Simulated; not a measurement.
C2H8Si···H2O

Input file:

```
crystal:
  periodic: [false, false, false]
  atoms:
    - { symbol: Si, position_ang: [-0.863483, -0.262526, -0.337078] }
    - { symbol: C, position_ang: [0.462203, -1.514798, 0.114201] }
    - { symbol: H, position_ang: [-1.913232, -0.978298, -1.129477] }
    - { symbol: H, position_ang: [-1.568518, 0.239457, 0.88423] }
    - { symbol: C, position_ang: [-0.173199, 1.161209, -1.348101] }
    - { symbol: H, position_ang: [0.734081, 0.014162, 1.911574] }
    - { symbol: O, position_ang: [0.969739, 0.949526, 1.813168] }
    - { symbol: H, position_ang: [0.19259, -2.113259, 0.994582] }
    - { symbol: H, position_ang: [0.594672, -2.224815, -0.711944] }
    - { symbol: H, position_ang: [1.435426, -1.04306, 0.290092] }
    - { symbol: H, position_ang: [-0.96229, 1.860415, -1.649192] }
    - { symbol: H, position_ang: [0.312321, 0.792316, -2.26033] }
    - { symbol: H, position_ang: [0.572649, 1.704567, -0.757938] }
    - { symbol: H, position_ang: [0.20684, 1.415205, 2.186212] }
basis:
  gaussian: { orbitals: "6-31G*" }
hamiltonian:
  xc: r2scan
  dispersion: d4
relax:
  f_tol: 0.03
  max_steps: 50
output:
  orbitals: {}
```

Command:

```sh
dft run input.yaml --threads 2 --pin off --max-ram 3072MiB --backend cpu --events-out ev --progress --plain --runs-dir out
```

The fields are those of the run's last geometry, not of the input's.

All numbers below come from RKS r2SCAN-D4/6-31G* in the program.

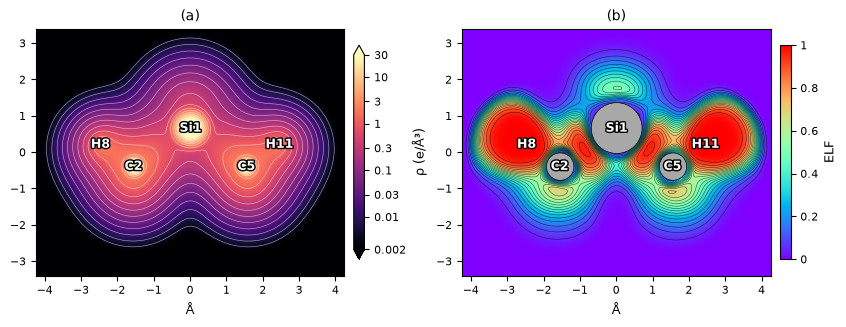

Figure 1. (a) total electron density; (b) electron localisation function on the plane of atoms Si1, C2 and H8. Grey discs cover the atomic cores in the ELF map.

Q: Interpret the plot.

A:
- The plane passes through Si, C and H nuclei.
- C–Si (1.88 Å): the density is about 0.94 e/Å³ at the midpoint; the ELF peaks at about 0.95 between the atoms: a covalent bond.
- C–H (1.10 Å): the density is about 1.9 e/Å³ at the midpoint; the ELF climbs to about 1 towards the hydrogen, as it does in any bond to H (a covalent bond by its length).

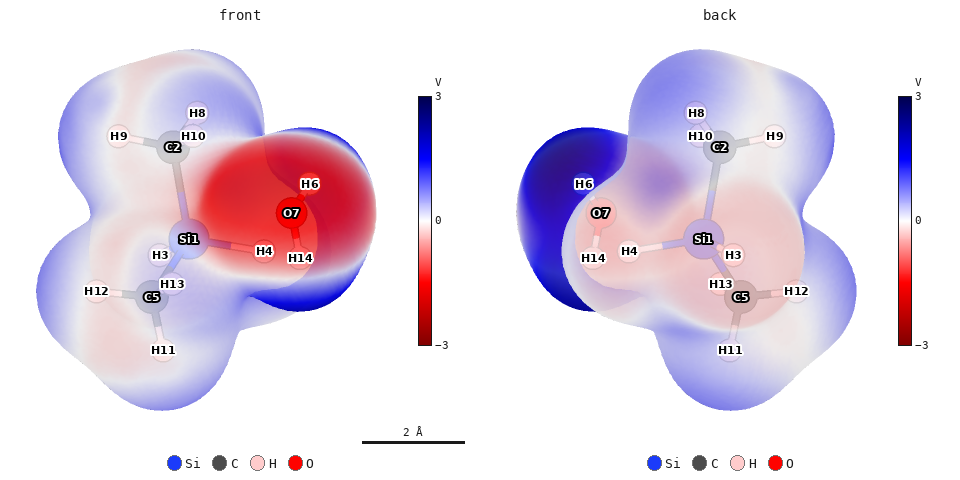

Figure 2. The electrostatic potential painted on the density surface at 0.002 e/bohr³, seen from the front and from behind; red is negative and blue positive.

Q: Which sites attract a positive test charge, and which a negative one?

A: A positive charge is drawn to the negative regions and a negative charge to the positive ones. The most negative region (about −1.7 V, or −39 kcal/mol for a unit charge) lies over O7, the most positive (about +2.3 V, or +53 kcal/mol for a unit charge) over H6 and H14. O7 is a likely acceptor of a hydrogen bond.

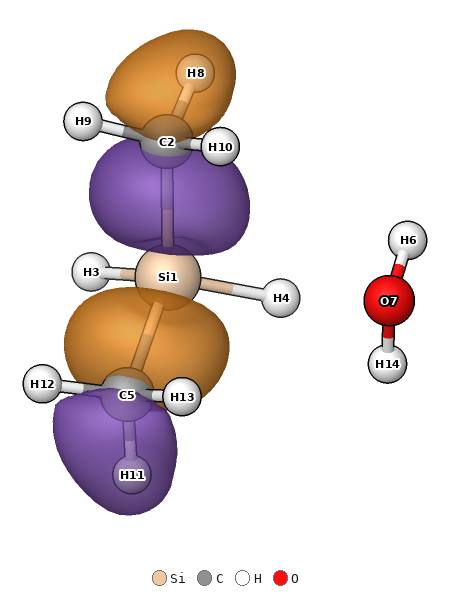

Figure 3. The HOMO−1 at ±0.15 Å⁻³ᐟ² (orange and purple are the two phases), seen at a tilt.

Q: Where does this orbital lie, and at what energy?

A: By Hirshfeld shares it lies mainly on C5 (about 30 %), C2 (about 25 %) and Si1 (about 25 %). Its energy is −7.65 eV.

Time and hardware: the r2SCAN-D4/6-31G* relaxation behind this (14 atoms in its input) needed 57 s of wall time on 2 threads of Intel Xeon Platinum 8259CL (Skylake/Cascade Lake), with a peak memory of 0.18 GiB. The host was shared, and the program was a development build.
